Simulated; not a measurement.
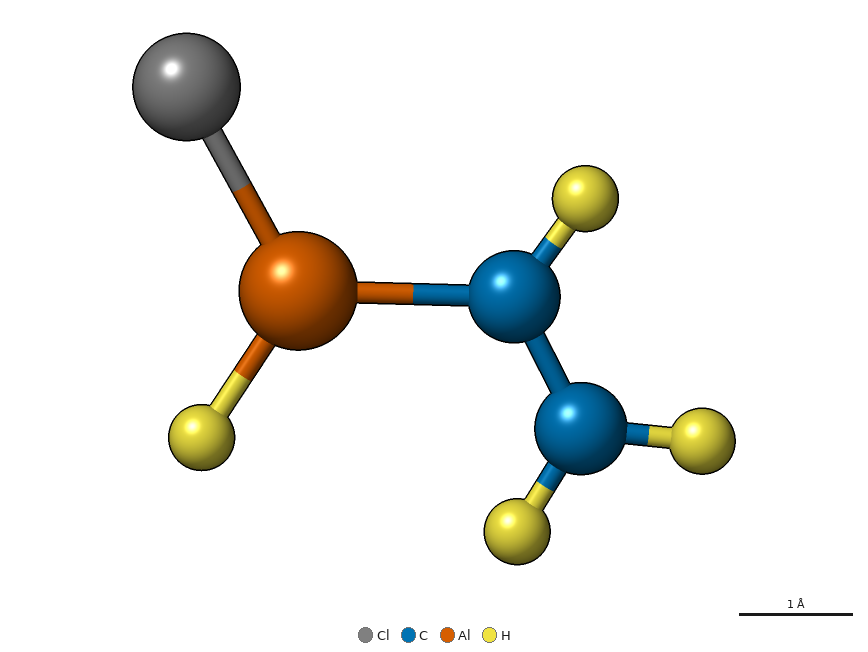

The picture shows the input geometry.

The calculation was set up as follows.

```yaml
crystal:
  periodic: [false, false, false]
  atoms:
    - {symbol: Cl, position_ang: [-3.078107, -0.891779, -0.624960]}
    - {symbol: C, position_ang: [0.037589, 0.644616, -0.255431]}
    - {symbol: C, position_ang: [1.305915, 0.597043, 0.161003]}
    - {symbol: Al, position_ang: [-1.074318, -0.905970, 0.005807]}
    - {symbol: H, position_ang: [-0.304925, 1.565430, -0.724572]}
    - {symbol: H, position_ang: [1.996317, 1.431219, 0.049973]}
    - {symbol: H, position_ang: [1.721592, -0.288258, 0.639378]}
    - {symbol: H, position_ang: [-0.511863, -2.209503, 0.693104]}
basis:
  gaussian: {orbitals: def2-SVP}
hamiltonian: {xc: {name: BLYP}}
md: {timestep: 1 fs, n_steps: 50, ensemble: nvt_nose_hoover, temperature: 700, initial_velocities: maxwell_boltzmann, seed: 755}
```

Command:

```sh
dft run in.yaml --threads 2 --pin off --events-out ev --progress --plain --max-ram 4352MiB
```

Output (its end):

```
mean field -21250.70238690 eV, -780.9489084752 hartree, gradient 1.1e-5 eV, S^2 0.000000; 1 other end points of the search recorded, 0 dependent functions left out
the calculation of the forces begins
reference -21250.70270582 eV, -780.9489201953 hartree; 23, 23 occupied and 61, 61 virtual orbitals, 936 factors
md step    50: t =    50.00 fs  T =   430.9 K  F+E_penalty+E_count = -21250.70238690 eV  E_kin = 0.334168 eV  conserved = -21250.40340490 eV  (28 SCF iters)
Total energy: -21250.70270582 eV, -780.9489201953 hartree
Atom 0 at    -3.096253    -0.912998    -0.589537 Å, force    -1.239510     0.268737    -0.185030 eV/Å
Atom 1 at     0.147894     0.578377    -0.348872 Å, force    -1.970590     0.781419    -0.739776 eV/Å
Atom 2 at     1.311127     0.645214     0.276545 Å, force     2.800878     1.167570     0.779748 eV/Å
Atom 3 at    -1.110671    -0.875582    -0.040076 Å, force     1.279629    -0.344147    -0.525091 eV/Å
Atom 4 at    -0.121952     1.513846    -0.922443 Å, force    -0.012976    -0.603732     0.306831 eV/Å
Atom 5 at     1.977060     1.571110     0.211148 Å, force    -0.567270    -0.735171    -0.103589 eV/Å
Atom 6 at     1.818194    -0.126141     0.886528 Å, force    -0.452650    -0.277977     0.037898 eV/Å
Atom 7 at    -0.537380    -2.311817     0.201694 Å, force     0.162490    -0.256698     0.429008 eV/Å
Dipole moment:     0.242946     0.230385     0.174332 e Å
```

The calculation finished and met its thresholds.

The calculation behind this (8 atoms in its input) took 75 s on 2 threads of Arm Neoverse V1. The host was shared, and the program was a development build.
